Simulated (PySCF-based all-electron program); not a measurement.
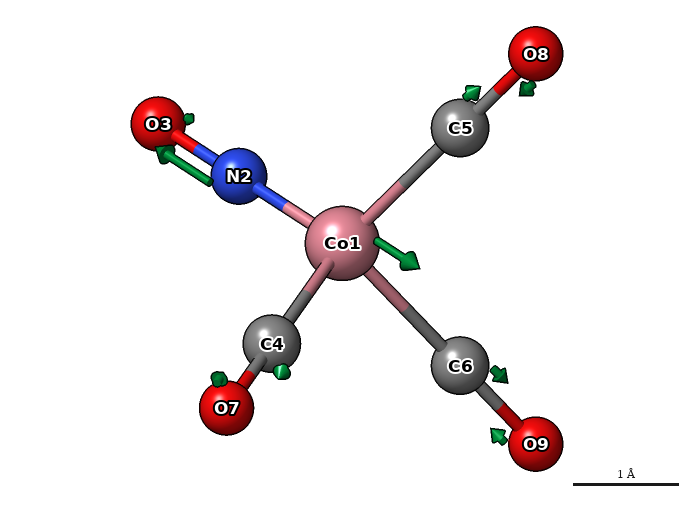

Arrows show the forces on the atoms, 0.1 Å of arrow for 1 eV/Å; forces under a tenth of the largest aren't drawn. Charge 0, singlet. Level of theory: HSE06, all-electron, scalar-relativistic (Koelling-Harmon), large uncontracted Gaussian sets (PySCF-based all-electron program).

Q: On which atom is the force largest, and how large is it?

A: On N2: 8.08 eV/Å.

Q: Which bond do the forces act along most?

A: Co1–N2, now 1.490 Å: the forces push its atoms apart, so a first step downhill lengthens it.

List the force components in the frame of the picture (x right, y up, z towards the viewer), in eV/Å.

| atom | Fx | Fy | Fz |
| --- | --- | --- | --- |
| Co1 | 4.24 | −2.75 | 3.89 |
| N2 | −5.37 | 3.49 | −4.93 |
| O3 | 0.76 | −0.50 | 0.70 |
| C4 | −0.57 | −1.25 | 1.77 |
| C5 | 1.52 | 1.14 | 1.18 |
| C6 | 1.52 | −1.49 | −0.68 |
| O7 | 0.68 | 1.16 | −1.65 |
| O8 | −1.39 | −1.21 | −1.07 |
| O9 | −1.39 | 1.41 | 0.78 |
